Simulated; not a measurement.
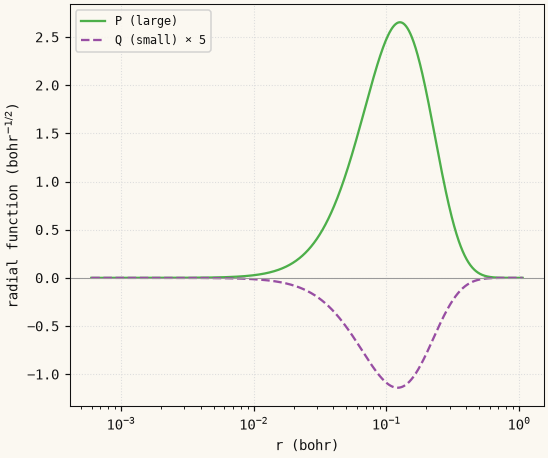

The polonium ion Po⁵⁵⁺; electrons: [Ar] 3d10 4s1. Theory: Dirac Kohn-Sham, LDA (Slater exchange, Perdew-Wang correlation), spin-unpolarised, spherical densities, finite nucleus (computed with the in-house radial solver).

The plot shows the large and small radial components of the 3d5/2 spinor.

Describe it and give its main numbers.

The spinor has κ = −3: the large component has l = 2 and 0 radial nodes, the small one has l = 3. The small component carries 0.72 % of the norm; ⟨r⟩ = 0.152 bohr and the eigenvalue is −5621 eV.

Cost: the run behind this took 0.09 s on one thread (processor not recorded).
